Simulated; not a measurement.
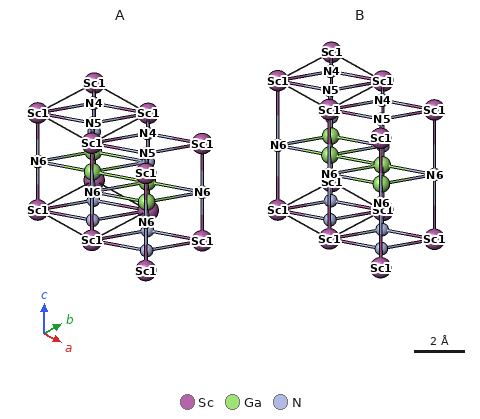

Two geometries of crystalline ScGa₂N₃ (a generated structure, set up in P6/mmm) (coarse preliminary run), drawn at one scale. One is the start of a relaxation, the other its converged end. A ball-and-stick model of the cell of the calculation, repeated 2 × 1 × 1 with one cell outlined, seen from a free direction.

Level of theory: DFT PBE, scalar-relativistic, plane waves, PAW. (plane-wave cutoff 420 eV; k-point mesh 6 × 6 × 4; occupations gaussian; smearing width 0.1 eV; no spin polarisation; cell and atoms relaxed; force threshold 0.04 eV/Å; at most 70 steps)

Question: Which geometry has the lower energy?

Answer: Structure A is the relaxed one. The energy falls by 2.494 eV per cell of the calculation in 9 accepted moves (11 points after the start). All forces vanish by symmetry, so only the cell relaxes. The pressure goes from −13.08 to −0.14 GPa. The SCF was repeated twice at an unchanged geometry on a basis and grid sized afresh for the cell, which shifted the energy by 3.0 meV per cell of the calculation at most. No atom moves by more than 0.005 Å relative to the cell. The volume changes by −17.2 %, with a = b 4.233 → 4.444 Å (+5.0 %), c 5.485 → 4.117 Å (−24.9 %). Among the contacts that change: Ga–N 2.742 → 2.059 Å, N–Sc 2.742 → 2.059 Å, N–Sc 2.444 → 2.566 Å, Ga–Ga 2.444 → 2.566 Å. New bonds form, among them: Ga–N (2.74 → 2.06 Å). The space group stays P6/mmm (No. 191). Cost: 63 s on 1 thread of Arm Neoverse V1, with other jobs on the host, peak memory 0.39 GiB.
